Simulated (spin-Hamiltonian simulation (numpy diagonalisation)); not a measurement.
# A muon bound to an electron: polarisation and precession

Computed from the exact levels of a muon and an electron spin that couple to one another. The muon's hyperfine coupling is 2310 MHz along its axis and 1830 MHz across it; the field makes 90° with the axis. In the right-hand plot larger points have a larger amplitude, and those under 0.02 are left out.

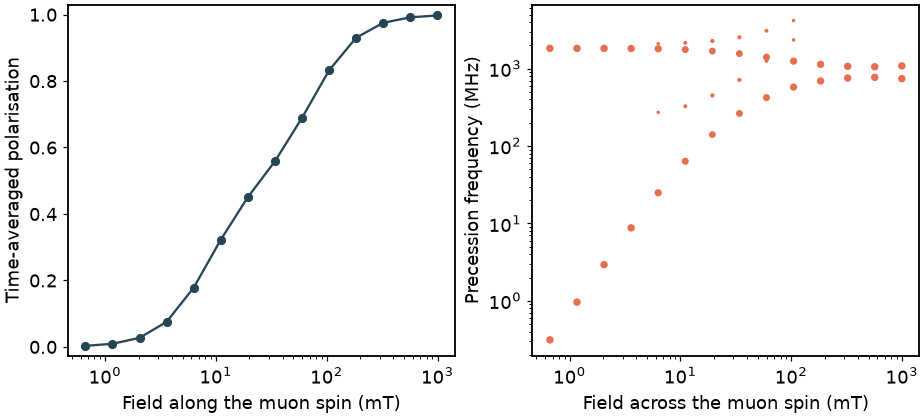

At the lowest field the muon keeps 0 % of its polarisation on average; at 995 mT along its spin it keeps 100 %. The field decouples it from the electron. At 995 mT across the spin two frequencies remain, 742.48 and 1087.5 MHz. Their sum, 1830 MHz, is the coupling for this field direction, √(A∥² cos²θ + A⊥² sin²θ).
